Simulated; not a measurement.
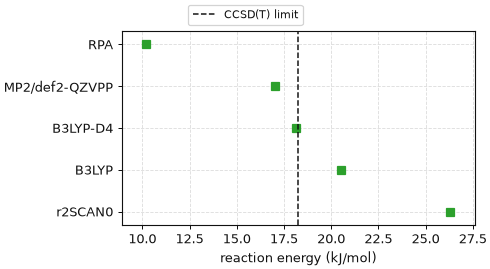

Electronic reaction energy of GeH₂S ([SH][GeH]) [singlet] + SiH₄O (O[SiH3]) → GeSiH₄O ([SiH3][O][GeH]) [singlet] + H₂S (S) (SMILES in brackets) at several levels (functionals in def2-TZVPP unless a basis is named), isolated molecules at PBE0-D4 triple-zeta geometries, minima by their frequencies, no zero-point or thermal terms. The line is frozen-core CCSD(T) at the basis limit (MP2 extrapolated from triple and quadruple zeta, plus CCSD(T) less MP2 in a smaller set). RPA holds a correlation term that converges slowly with the basis, so part of the distance to the limit is basis error. No dispersion term is added to B3LYP and r2SCAN0. The distance of MP2/def2-QZVPP to the limit includes basis error. The limit lies 4.0 kJ/mol from CCSD(T)/def2-TZVPP, so the line itself is uncertain by a part of that.

### What range do the values span, the line included?

From 10.2 kJ/mol (RPA) to 26.3 kJ/mol (r2SCAN0).

### Give the values.

| level | kJ/mol | less CCSD(T) limit |
| --- | --- | --- |
| RPA | 10.2 | −8.0 |
| MP2/def2-QZVPP | 17.0 | −1.2 |
| B3LYP-D4 | 18.1 | −0.1 |
| B3LYP | 20.5 | 2.3 |
| r2SCAN0 | 26.3 | 8.1 |
| CCSD(T) limit | 18.2 | 0.0 |

Known limits of this run: no scalar relativity up to krypton; outer-core shells are correlated without core-valence functions, which makes the correlated values less sure.
